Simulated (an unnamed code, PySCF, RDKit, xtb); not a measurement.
# AlSiNF2: a search for the lowest isomer, part 2 of 2

Task: start from the formula AlSiNF2, draw up candidate structures, narrow them down in stages, and characterise the one that lies lowest at 400 K.

xtb, the unnamed code and PySCF; isolated molecules. The steps go on from the part before.

### Step 12. The ranking

Energies in kcal/mol from c333; G adds the thermal terms to the CCSD(T)/def2-SVP + MP2/def2-TZVPP - MP2/def2-SVP energy. The columns left of the relaxed level are at the tight-binding geometries.

| label | SMILES | spin | GFN2-xTB | HF/STO-3G | r2SCAN-D4/def2-SVP | BLYP-D3(BJ)/def2-SVP | HF/def2-SVP | MP2/def2-SVP | CCSD(T)/def2-SVP + MP2/def2-TZVPP - MP2/def2-SVP | G | share at equilibrium | T1 |
| --- | --- | --- | --- | --- | --- | --- | --- | --- | --- | --- | --- | --- |
| c333 | [F][Al]([F])[N]=[Si] | singlet | 0.0 | 0.0 | 0.0 | 0.0 | 0.0 | 0.0 | 0.0 | 0.0 | 100.0 % | 0.020 |
| c126a | [F][Al]1[N]=[Si]1F | singlet | 56.3 | 83.0 | 56.4 | 54.9 | 73.9 | 60.6 | 55.5 | 53.8 | < 0.1 % | 0.022 |

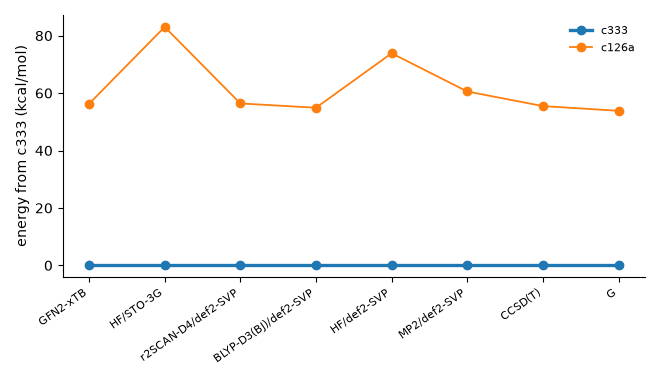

The finalists at each level, measured from c333.

Lowest found: c333, `[F][Al]([F])[N]=[Si]`, a singlet of point group C2v. Bond lengths: Al1–F2 1.669 Å, Al1–F3 1.669 Å, Al1–N4 1.776 Å, N4–Si5 1.597 Å. Angles: F2–Al1–F3 116.4°, F2–Al1–N4 121.8°, F3–Al1–N4 121.8°, Al1–N4–Si5 180.0°.

```xyz
5

Al   -0.1896    0.2080   -0.2089
F     0.9153    1.3171   -0.7881
F    -0.8567   -0.8301   -1.3331
N    -0.6312    0.1367    1.5096
Si   -1.0291    0.0723    3.0546
```

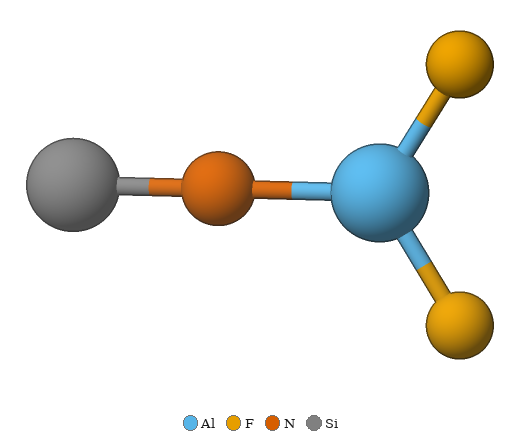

The lowest structure found, seen from a chosen angle (aluminium blue, fluorine amber, nitrogen orange, silicon grey).

### Step 13. Density, orbitals and dipole (PBE0/def2-TZVPD)

input.yaml

```yaml
crystal:
  periodic: [false, false, false]
  atoms:
    - {symbol: Al, position_ang: [-0.189593, 0.207982, -0.208913]}
    - {symbol: F, position_ang: [0.915329, 1.317055, -0.788080]}
    - {symbol: F, position_ang: [-0.856748, -0.830081, -1.333059]}
    - {symbol: "N", position_ang: [-0.631215, 0.136666, 1.509598]}
    - {symbol: Si, position_ang: [-1.029133, 0.072277, 3.054553]}
basis:
  gaussian:
    orbitals: def2-TZVPD
hamiltonian:
  xc: pbe0
output: {forces: true, orbitals: {seedname: orbitals}}
```

Started as:

```bash
dft run input.yaml --threads 1 --pin off --max-ram 2610MiB --events-out events.jsonl --progress --plain --runs-dir runs
```

Log, cut to the lines that bear on the results:

```text
Warning: RAYON_NUM_THREADS=1 ignored (pool sized by the plan → 1); use --threads N
Functional definition: PBE0
  name "PBE0"
[...]
1163 factors; their error is unknown
[...]
mean field -21393.16336448 eV, -786.1842528375 hartree, gradient 1.5e-5 eV, S^2 0.000000; 0 other end points of the search recorded, 0 dependent functions left out
[...]
reference -21393.16340398 eV, -786.1842542893 hartree; 26, 26 occupied and 177, 177 virtual orbitals, 1163 factors
Total energy: -21393.16340398 eV, -786.1842542893 hartree
Atom 0 at    -0.189593     0.207982    -0.208913 Å, force     0.040280     0.007130    -0.156230 eV/Å
Atom 1 at     0.915329     1.317055    -0.788080 Å, force    -0.556688    -0.564393     0.269969 eV/Å
Atom 2 at    -0.856748    -0.830081    -1.333059 Å, force     0.346602     0.530257     0.548479 eV/Å
Atom 3 at    -0.631215     0.136666     1.509598 Å, force    -0.212729    -0.034925     0.822447 eV/Å
Atom 4 at    -1.029133     0.072277     3.054553 Å, force     0.382536     0.061931    -1.484665 eV/Å
Dipole moment:    -0.185538    -0.030171     0.720869 e Å
```

It took 22 s on 1 thread of AMD EPYC (Zen 3), shared host; peak memory 0.48 GiB.

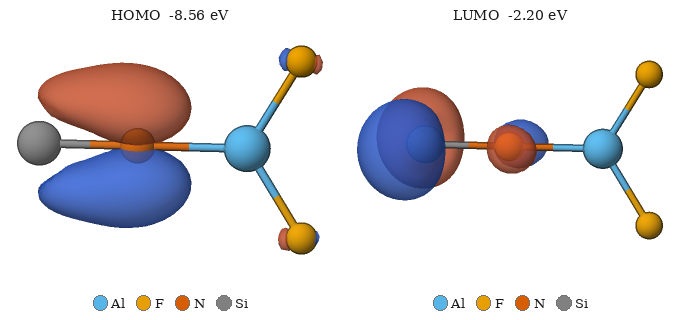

Frontier orbitals of this run, surfaces at ±0.2 Å^-3/2.

### Step 14. Frequencies after a tight-binding relaxation (GFN2-xTB)

start.xyz

```xyz
5
c333
Al    -0.189593     0.207982    -0.208913
F      0.915329     1.317055    -0.788080
F     -0.856748    -0.830081    -1.333059
N     -0.631215     0.136666     1.509598
Si    -1.029133     0.072277     3.054553
```

Started as:

```bash
xtb start.xyz --gfn 2 --ohess tight
```

Log, cut to the lines that bear on the results:

```text
* xtb version 6.7.1
[...]
          :  # basis functions                  32          :
[...]
          :  # electrons                        26          :
[...]
          :  Hamiltonian                  GFN2-xTB          :
[...]
          :  net charge                          0          :
          :  unpaired electrons                  0          :
[...]
   *** convergence criteria satisfied after 14 iterations ***
[...]
   *** GEOMETRY OPTIMIZATION CONVERGED AFTER 8 ITERATIONS ***
[...]
   *** convergence criteria satisfied after 3 iterations ***
[...]
         ::                     SUMMARY                     ::
         :::::::::::::::::::::::::::::::::::::::::::::::::::::
         :: total energy             -15.362607639185 Eh    ::
         :: gradient norm              0.000165472144 Eh/a0 ::
         :: HOMO-LUMO gap              3.771611583732 eV    ::
         ::.................................................::
         :: SCC energy               -15.446043167375 Eh    ::
         :: -> isotropic ES            0.076314791974 Eh    ::
         :: -> anisotropic ES          0.010718995194 Eh    ::
         :: -> anisotropic XC         -0.012126541031 Eh    ::
         :: -> dispersion             -0.003058976871 Eh    ::
         :: repulsion energy           0.083435528190 Eh    ::
         :: add. restraining           0.000000000000 Eh    ::
         :: total charge              -0.000000000000 e     ::
         :::::::::::::::::::::::::::::::::::::::::::::::::::::
[...]
        13        2.0000           -0.3883791             -10.5683 (HOMO)
        14                         -0.2497751              -6.7967 (LUMO)
[...]
     #   Z          covCN         q      C6AA      α(0)
     1  13 Al       2.168     0.473   133.635    26.441
     2   9 F        0.672    -0.259    11.886     4.070
     3   9 F        0.672    -0.259    11.886     4.070
     4   7 N        1.606    -0.373    30.124     8.075
     5  14 Si       0.862     0.419   222.139    32.389
[...]
          | TOTAL ENERGY              -15.362607639190 Eh   |
          | TOTAL ENTHALPY            -15.345432826854 Eh   |
          | TOTAL FREE ENERGY         -15.383725976316 Eh   |
          | GRADIENT NORM               0.000166000112 Eh/α |
[...]
```

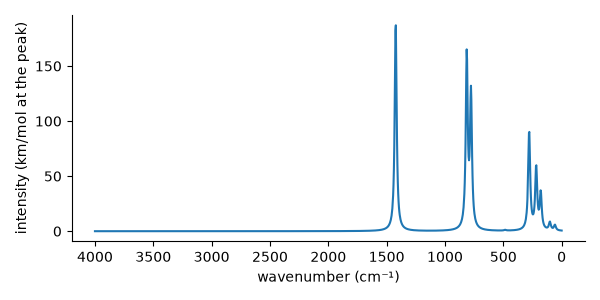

Harmonic infrared spectrum, unscaled, lines broadened by 10 cm⁻¹.

### Step 15. Electronic excitations (TD-CAM-B3LYP/def2-SVPD)

An in-house driver calls PySCF's response routines at TD-CAM-B3LYP/def2-SVPD; it has no typed input.

Log:

```text
coarse grid: 6488 points
cycle   1  E = -785.8494217846  dE =  1.184e-01  |g| = 9.541e-01  |ddm| = 3.044e+00
cycle   2  E = -785.4904163386  dE =  3.590e-01  |g| = 1.593e+00  |ddm| = 2.057e+00
cycle   3  E = -786.0317929043  dE = -5.414e-01  |g| = 2.314e-01  |ddm| = 1.289e+00
cycle   4  E = -786.0430872847  dE = -1.129e-02  |g| = 6.785e-02  |ddm| = 2.163e-01
cycle   5  E = -786.0440445893  dE = -9.573e-04  |g| = 9.420e-03  |ddm| = 7.515e-02
cycle   6  E = -786.0440760428  dE = -3.145e-05  |g| = 2.264e-03  |ddm| = 2.094e-02
cycle   7  E = -786.0440782429  dE = -2.200e-06  |g| = 3.825e-04  |ddm| = 4.945e-03
final grid: 58016 points
cycle   8  E = -786.1435100972  dE = -8.695e-06  |g| = 2.753e-03  |ddm| = 1.607e-02
cycle   9  E = -786.1435074958  dE =  2.601e-06  |g| = 4.420e-03  |ddm| = 4.990e-03
cycle  10  E = -786.1435115336  dE = -4.038e-06  |g| = 4.528e-04  |ddm| = 3.187e-03
cycle  11  E = -786.1435115747  dE = -4.111e-08  |g| = 1.610e-04  |ddm| = 4.670e-04
cycle  12  E = -786.1435115797  dE = -5.057e-09  |g| = 3.078e-05  |ddm| = 1.384e-04
cycle  13  E = -786.1435115800  dE = -2.722e-10  |g| = 5.872e-06  |ddm| = 4.839e-05
converged SCF energy = -786.1435115800

Static polarisability (au): isotropic 55.284, principal 44.742 47.235 73.877

Singlet excitations
state   eV       nm        f      main configurations
  1   4.6828    264.8   0.00000   H->L 0.89, H-1->L+1 0.09
  2   4.9872    248.6   0.00036   H-1->L 0.51, H->L+1 0.47
  3   5.0602    245.0   0.00000   H-1->L+1 0.90, H->L 0.09
  4   5.8891    210.5   0.06716   H-2->L 0.96
  5   6.0258    205.8   0.06842   H-2->L+1 0.94
  6   6.5211    190.1   0.04681   H->L+2 0.93
  7   6.6868    185.4   0.06475   H-1->L+2 0.94
  8   6.8485    181.0   0.32711   H->L+1 0.42, H-1->L 0.41

Triplet excitations (Tamm-Dancoff, eV): 4.0506 4.1600 4.2800
```

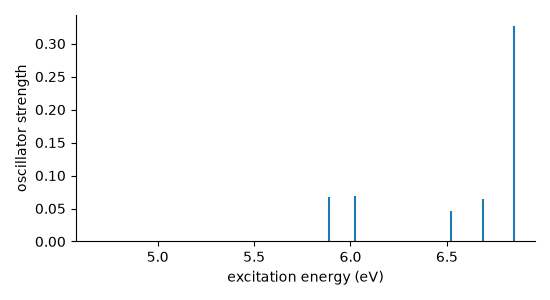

Vertical excitations as sticks.

The roots found:

| excited state | energy (eV) | strength |
| --- | --- | --- |
| 1 | 4.683 | 0.0000 |
| 2 | 4.987 | 0.0004 |
| 3 | 5.060 | 0.0000 |
| 4 | 5.889 | 0.0672 |
| 5 | 6.026 | 0.0684 |
| 6 | 6.521 | 0.0468 |
| 7 | 6.687 | 0.0648 |
| 8 | 6.848 | 0.3271 |

### Step 16. NMR shieldings (GIAO PBE0/pcSseg-1)

An in-house driver calls PySCF's response routines at GIAO PBE0/pcSseg-1; it has no typed input.

Log:

```text
coarse grid: 6488 points
cycle   1  E = -785.7609049007  dE =  2.384e-01  |g| = 1.033e+00  |ddm| = 2.358e+00
cycle   2  E = -784.7501450144  dE =  1.011e+00  |g| = 2.192e+00  |ddm| = 1.916e+00
cycle   3  E = -785.9070914933  dE = -1.157e+00  |g| = 5.187e-01  |ddm| = 1.608e+00
cycle   4  E = -785.9705716784  dE = -6.348e-02  |g| = 6.310e-02  |ddm| = 3.547e-01
cycle   5  E = -785.9712459022  dE = -6.742e-04  |g| = 2.653e-02  |ddm| = 9.994e-02
cycle   6  E = -785.9714584412  dE = -2.125e-04  |g| = 7.383e-03  |ddm| = 3.553e-02
cycle   7  E = -785.9714727777  dE = -1.434e-05  |g| = 1.218e-03  |ddm| = 5.594e-03
cycle   8  E = -785.9714731689  dE = -3.912e-07  |g| = 1.021e-04  |ddm| = 8.950e-04
final grid: 58016 points
cycle   9  E = -786.0097907389  dE = -1.813e-05  |g| = 4.705e-03  |ddm| = 9.207e-03
cycle  10  E = -786.0097674605  dE =  2.328e-05  |g| = 1.083e-02  |ddm| = 8.531e-03
cycle  11  E = -786.0097953688  dE = -2.791e-05  |g| = 8.233e-04  |ddm| = 6.707e-03
cycle  12  E = -786.0097955173  dE = -1.485e-07  |g| = 2.239e-04  |ddm| = 8.689e-04
cycle  13  E = -786.0097955250  dE = -7.698e-09  |g| = 5.679e-05  |ddm| = 1.343e-04
cycle  14  E = -786.0097955256  dE = -5.562e-10  |g| = 1.367e-05  |ddm| = 5.763e-05
converged SCF energy = -786.0097955256

GIAO shielding tensors (ppm)
atom      isotropic    diamagn.    paramagn.     s11        s22        s33       span
  0 Al     508.277     792.711    -284.434    438.756    523.441    562.634    123.878
  1 F      368.463     469.052    -100.589    305.567    341.689    458.133    152.566
  2 F      368.457     469.051    -100.594    305.556    341.680    458.133    152.577
  3 N       12.398     321.362    -308.965   -168.495   -143.566    349.254    517.749
  4 Si     263.462     879.819    -616.357    -48.178    -29.642    868.205    916.383
```

Isotropic shieldings, averaged over atoms that the bond graph makes equivalent (absolute, not shifts):

| atoms | shielding (ppm) |
| --- | --- |
| Al1 | 508.3 |
| F2, F3 | 368.5 |
| N4 | 12.4 |
| Si5 | 263.5 |

### Step 17. The cation at the same geometry (PBE0/def2-TZVPD)

input.yaml

```yaml
crystal:
  periodic: [false, false, false]
  atoms:
    - {symbol: Al, position_ang: [-0.189593, 0.207982, -0.208913]}
    - {symbol: F, position_ang: [0.915329, 1.317055, -0.788080]}
    - {symbol: F, position_ang: [-0.856748, -0.830081, -1.333059]}
    - {symbol: N, position_ang: [-0.631215, 0.136666, 1.509598]}
    - {symbol: Si, position_ang: [-1.029133, 0.072277, 3.054553]}
basis:
  gaussian:
    orbitals: def2-TZVPD
magnetization:
  spin_polarized: true
  initial_magnetization: 1
hamiltonian:
  xc: pbe0
total_charge: 1
```

Started as:

```bash
dft run input.yaml --threads 1 --pin off --max-ram 2610MiB --events-out events.jsonl --progress --plain --runs-dir runs
```

Log:

```text
Warning: RAYON_NUM_THREADS=1 ignored (pool sized by the plan → 1); use --threads N
[... 2 set-up lines as earlier in the session ...]
  parameter a = 0.25
  parameter kappa = 0.804
  parameter beta = 0.06672455060314922
  exchange = (1 - a)*pbe_x(kappa = kappa, mu = beta*pi^2/3) + a*exact_x
  correlation = pbe_c(beta = beta)
1163 factors; their error is unknown
mean field evaluation 1: about -21351.1349 eV, gradient 9.1e1 eV
mean field evaluation 2: about -21142.5197 eV, gradient 2.0e2 eV
mean field evaluation 4: about -21373.4430 eV, gradient 3.6e1 eV
mean field evaluation 8: about -21382.4691 eV, gradient 3.6e0 eV
mean field evaluation 16: about -21382.5776 eV, gradient 9.1e-3 eV
mean field evaluation 32: about -21382.5776 eV, gradient 1.4e-5 eV
mean field -21382.57760052 eV, -785.7952331874 hartree, gradient 6.9e-6 eV, S^2 0.754729; 4 other end points of the search recorded, 0 dependent functions left out
reference -21382.57764143 eV, -785.7952346908 hartree; 26, 25 occupied and 177, 178 virtual orbitals, 1163 factors
Total energy: -21382.57764143 eV, -785.7952346908 hartree
```

It took 1.7 min on 1 thread of AMD EPYC (Zen 3), shared host; peak memory 0.82 GiB.

Difference from the parent: 10.59 eV.

### Step 18. The anion at the same geometry (PBE0/def2-TZVPD)

Edit input.yaml of step 17 so:

```diff
@@ -9,9 +9,6 @@
 basis:
-  gaussian:
-    orbitals: def2-TZVPD
-magnetization:
-  spin_polarized: true
-  initial_magnetization: 1
-hamiltonian:
-  xc: pbe0
-total_charge: 1
+  gaussian: {orbitals: def2-TZVPD}
+total_charge: -1
+magnetization: {spin_polarized: true, initial_magnetization: 1}
+hamiltonian: {xc: pbe0}
+scf: {lower_state_search: off}
```

Started as:

```bash
dft run input.yaml --threads 1 --pin off --max-ram 2610MiB --events-out events.jsonl --progress --plain --runs-dir runs
```

Log, cut to the lines that bear on the results:

```text
Warning: RAYON_NUM_THREADS=1 ignored (pool sized by the plan → 1); use --threads N
[... 2 set-up lines as earlier in the session ...]
[...]
1163 factors; their error is unknown
[...]
mean field -21393.58828116 eV, -786.1998682376 hartree, gradient 8.5e-6 eV, S^2 0.757214; 0 other end points of the search recorded, 0 dependent functions left out
reference -21393.58832067 eV, -786.1998696897 hartree; 27, 26 occupied and 176, 177 virtual orbitals, 1163 factors
Total energy: -21393.58832067 eV, -786.1998696897 hartree
Checks for a lower state left out: stability, starts, cluster_reference, orbital_swaps, neighbouring_geometries, increment
```

Wall time 29 s (1 thread of AMD EPYC (Zen 3), shared host); peak memory 0.51 GiB.

Parent less the species with the added electron: 0.42 eV.

### Step 19. The triplet at the same geometry (PBE0/def2-TZVPD)

input.yaml

```yaml
basis:
  gaussian:
    orbitals: def2-TZVPD
crystal:
  periodic: [false, false, false]
  atoms:
    - symbol: Al
      position_ang: [-0.189593, 0.207982, -0.208913]
    - symbol: F
      position_ang: [0.915329, 1.317055, -0.788080]
    - symbol: F
      position_ang: [-0.856748, -0.830081, -1.333059]
    - symbol: "N"
      position_ang: [-0.631215, 0.136666, 1.509598]
    - symbol: Si
      position_ang: [-1.029133, 0.072277, 3.054553]
magnetization:
  spin_polarized: true
  initial_magnetization: 2
hamiltonian:
  xc: pbe0
```

Started as:

```bash
dft run input.yaml --threads 1 --pin off --max-ram 2610MiB --events-out events.jsonl --progress --plain --runs-dir runs
```

Log:

```text
Warning: RAYON_NUM_THREADS=1 ignored (pool sized by the plan → 1); use --threads N
[... 7 set-up lines as earlier in the session ...]
1163 factors; their error is unknown
mean field evaluation 1: about -21373.9826 eV, gradient 6.3e1 eV
mean field evaluation 2: about -21261.3758 eV, gradient 1.3e2 eV
mean field evaluation 4: about -21388.0950 eV, gradient 1.8e1 eV
mean field evaluation 8: about -21389.1247 eV, gradient 5.7e-2 eV
mean field evaluation 16: about -21389.1647 eV, gradient 1.2e-3 eV
mean field evaluation 32: about -21389.1647 eV, gradient 6.2e-5 eV
mean field evaluation 64: about -21389.1788 eV, gradient 2.9e-1 eV
```

Run time: 5 min. Hardware: 1 thread of AMD EPYC (Zen 3), shared host.

The run was cut off at its time limit.

### Step 20. Stability of the closed-shell solution (PBE0/def2-SVP)

input.py

```python
# [F][Al]([F])[N]=[Si]
from pyscf import gto, dft

molecule = gto.M(
    atom=[
    ('Al', (-0.189593, 0.207982, -0.208913)),
    ('F', (0.915329, 1.317055, -0.788080)),
    ('F', (-0.856748, -0.830081, -1.333059)),
    ('N', (-0.631215, 0.136666, 1.509598)),
    ('Si', (-1.029133, 0.072277, 3.054553)),
],
    verbose=3,
    basis='def2-svp',
    max_memory=1860,
)

calc0 = dft.RKS(molecule)
calc0.xc = 'pbe0'
calc0 = calc0.density_fit(auxbasis='def2-universal-jkfit')
calc0.grids.level = 3
calc0.max_cycle = 100
calc0.kernel()
if not calc0.converged:
    calc0 = calc0.newton().run(calc0.mo_coeff, calc0.mo_occ)

e_tot = calc0.e_tot
print('E = %.10f Eh' % e_tot)
mo_i, mo_e, stable_i, stable_e = calc0.stability(internal=True, external=True, return_status=True)
print('stable: internal', stable_i, 'external', stable_e)
```

Started as:

```bash
OMP_NUM_THREADS=1 python input.py
```

Log:

```text
converged SCF energy = -785.673788235866
E = -785.6737882359 Eh
<class 'pyscf.df.df_jk.DFRKS'> wavefunction is stable in the internal stability analysis
<class 'pyscf.df.df_jk.DFRKS'> wavefunction is stable in the real -> complex stability analysis
<class 'pyscf.df.df_jk.DFRKS'> wavefunction is stable in the RHF/RKS -> UHF/UKS stability analysis
stable: internal True external True
```

### Step 21. Summary of results

What follows sums up all 2 parts.

| quantity | value |
| --- | --- |
| lowest structure found | [F][Al]([F])[N]=[Si], singlet, C2v |
| next finalist | [F][Al]1[N]=[Si]1F, singlet, 53.8 kcal/mol higher in G |
| share at equilibrium, among the finalists | 100.0 % |
| funnel | 14 starts, 9 minima at GFN2-xTB, 7 screening runs, 3 relaxed, 2 ranked |
| harmonic wavenumbers, lowest and highest (BLYP-D3(BJ)/def2-SVP) | 88 and 1322 cm⁻¹ |
| rotational constants, same geometry | 0.2205, 0.05208, 0.04213 cm⁻¹ |
| dipole moment (PBE0/def2-TZVPD) | 3.58 D |
| HOMO energy (PBE0/def2-TZVPD) | -8.56 eV |
| LUMO energy (PBE0/def2-TZVPD) | -2.20 eV |
| HOMO–LUMO gap (PBE0/def2-TZVPD) | 6.36 eV |
| lowest excitation (TD-CAM-B3LYP/def2-SVPD) | 4.68 eV (f = 0.000) |
| strongest of the states computed, same level | 6.85 eV (f = 0.327) |
| lowest triplet excitation, same level, Tamm-Dancoff | 4.05 eV |
| vertical ionisation energy | 10.59 eV |
| vertical electron affinity | 0.42 eV |

What this shows: `[F][Al]([F])[N]=[Si]` comes out lowest. Among the finalists first place is clear (53.8 kcal/mol); structures outside the list aren't covered. GFN2-xTB, HF/STO-3G, r2SCAN-D4/def2-SVP, BLYP-D3(BJ)/def2-SVP, HF/def2-SVP and MP2/def2-SVP already put its bonding pattern lowest among the structures in one piece. A large T1 diagnostic among the finalists warns that one reference determinant may not suffice. It concerns: the winner; the finalist [F][Al]1[N]=[Si]1F (singlet). The search is not exhaustive (a finite list of starts, one conformer a finalist), so a lower isomer can't be ruled out.
